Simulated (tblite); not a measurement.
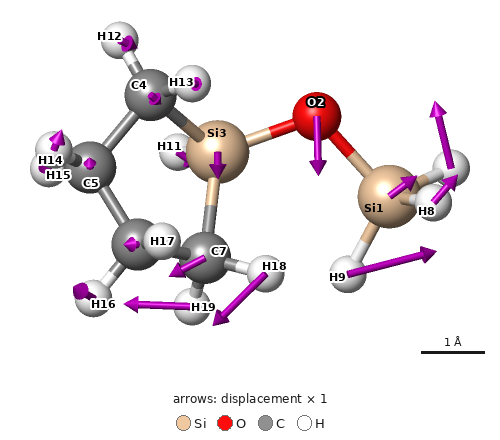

A relaxation of C₄H₁₂OSi₂. The starting structure is drawn; purple arrows show the displacements, at their true length. The two geometries are superimposed by the best rigid fit.

The picture is a ball-and-stick view, seen at a tilt.

Computed with GFN2-xTB geometry optimisation, gas phase (tblite). 

### Which element moves most?

Hydrogen: up to 1.52 Å, against 0.97 Å for oxygen.

### Describe the change and its energy.

Over 78 geometry steps the energy falls by 23.0 kcal/mol. An H atom moves most after the best rigid fit: 1.52 Å. By element the largest moves are H 1.52 Å, O 0.97 Å, C 0.66 Å, Si 0.56 Å. Some distances before and after: Si–Si 2.846 → 3.196 Å, O–Si 1.737 → 1.619 Å, O–Si 1.687 → 1.621 Å, C–C 1.470 → 1.527 Å. Among the angles between lasting bonds that change: Si–O–Si 112.4° → 161.0°, H–C–H 115.9° → 107.1°, Si–C–H 107.2° → 114.7°. Among other motions, torsion angles change about O–Si by about 80°, O–Si by about 70°.

Run time: the GFN2-xTB geometry optimisation behind this (19 atoms in its input) took 0.98 s on one thread of Arm Neoverse N1, with a peak memory of 0.18 GiB. The host was shared with other jobs.
